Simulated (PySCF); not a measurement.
## Electronic structure of C$_{4}$H$_{9}$PS in real space

Input file:

```
{"job": {"kind": "uv", "xc": "wB97X-D", "basis": "def2-SVPD", "nstates": 8, "ntriplets": 3}, "charge": 0, "multiplicity": 1}
C     -1.663955    -0.470674     0.306810
C     -0.493669    -0.272743    -0.639932
C      0.810015    -0.956708    -0.171216
C      1.447919     0.248903     0.545600
P      0.308329     1.399919    -0.362480
S     -0.550923     2.936159     0.421983
H     -1.997906    -1.506956     0.295399
H     -2.495914     0.168169     0.014310
H     -1.379245    -0.204802     1.324323
H     -0.786391    -0.507693    -1.665062
H      0.642864    -1.819483     0.472403
H      1.414433    -1.270383    -1.021490
H      2.519481     0.380983     0.408335
H      1.224805     0.269467     1.614139
H      0.995743     1.613833    -1.565034
```

Command:

```sh
OMP_NUM_THREADS=1 python probes_run.py task.json out
```

Geometry: GFN2-xTB.

The calculation used wB97X-D/def2-SVPD, SCF density, gas phase (PySCF).

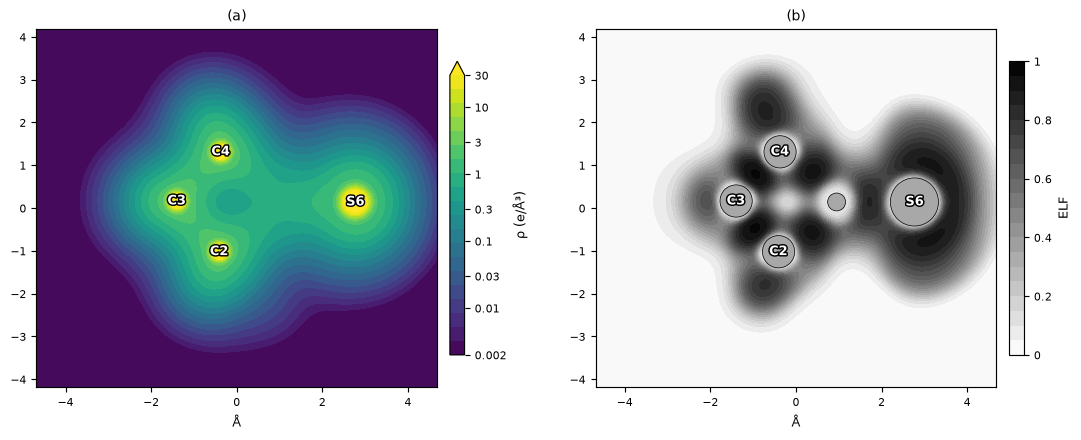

Figure 1. (a) total electron density; (b) electron localisation function on the plane of atoms C2, C3 and C4. Grey discs cover the atomic cores in the ELF map.

Question: Read the bonding off the picture.

Answer: The plane passes through C and S nuclei. C–C (1.55 Å): ρ at the midpoint is about 1.6 e/Å³; the ELF peaks at about 0.95 between the atoms: a shared electron pair. The ELF also peaks beside S6, away from the bonds: lone-pair regions.

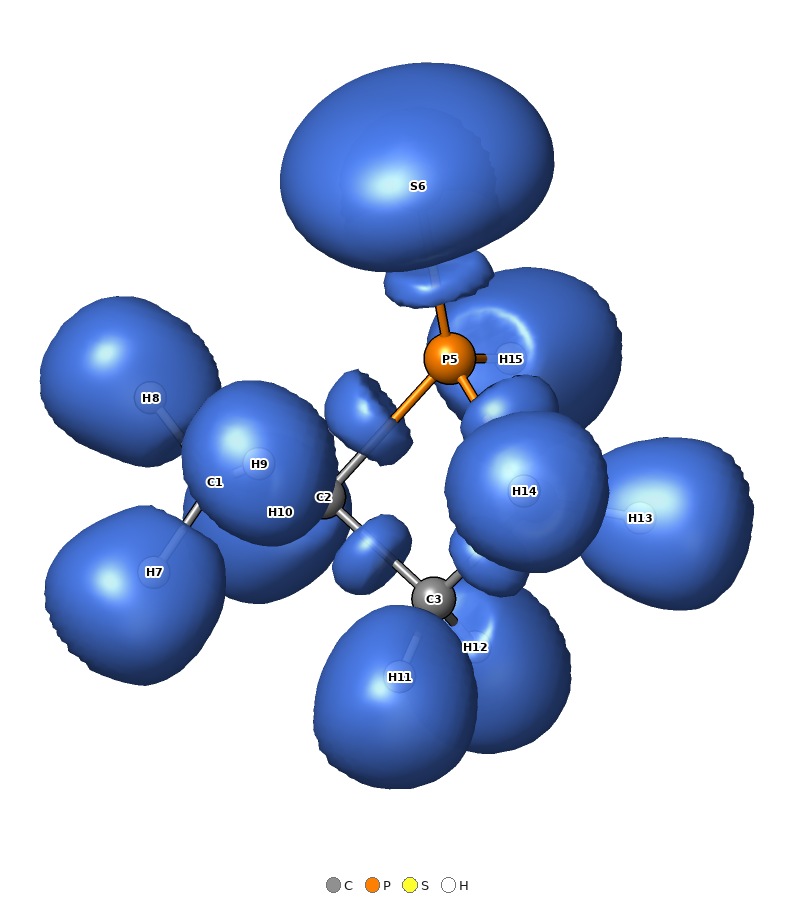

Figure 2. Isosurface of the ELF at 0.8 (blue), seen across its widest extent. Core shells and regions of very low density are left out.

Question: What do the ELF domains correspond to?

Answer: The surface consists of three regions between bonded C–C atoms (shared pairs), two regions between bonded C–P atoms (shared pairs), one region between bonded P–S atoms (shared pairs), nine regions around hydrogen nuclei and one ring or bowl of non-bonding electrons around S. Along the contacts the grid gives the following. C–C (1.52 Å): the ELF peaks at about 0.95 between the atoms: a shared electron pair. C–P (1.86 Å): the ELF peaks at about 0.95 between the atoms: a shared electron pair.

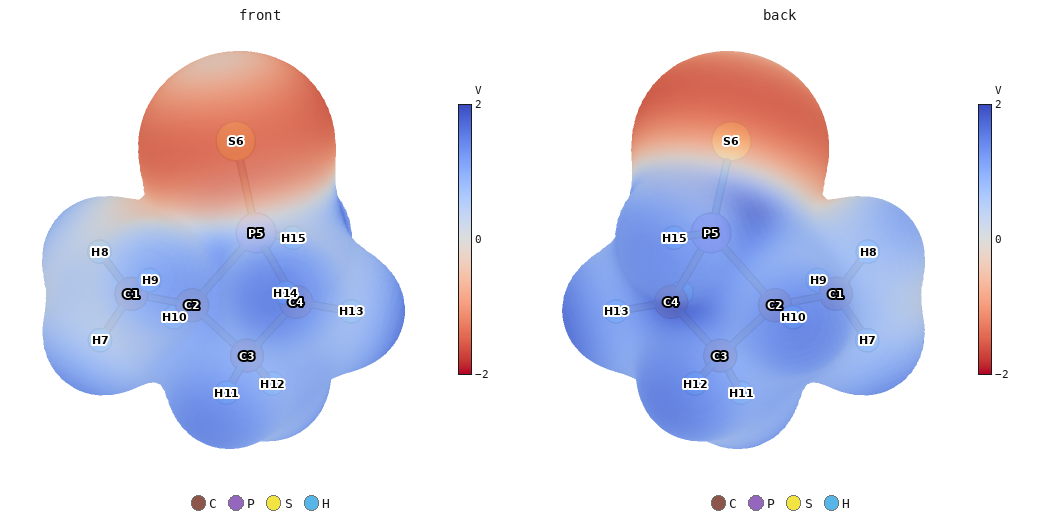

Figure 3. The molecular electrostatic potential painted on the density surface at 0.004 e/bohr³, seen from the front and from behind; red is negative and blue positive.

Question: Which sites attract a positive test charge, and which a negative one?

Answer: A positive charge is drawn to the negative regions and a negative charge to the positive ones. The most negative region (about −1.5 V) lies over S6, the most positive (about +1.5 V) over the C, H and P atoms.

Timing: the TDDFT wB97X-D/def2-SVPD run behind this (15 atoms in its input) took 33 s on one thread of Arm Neoverse V2, with a peak memory of 0.86 GiB. The host was shared, so the time is rough.
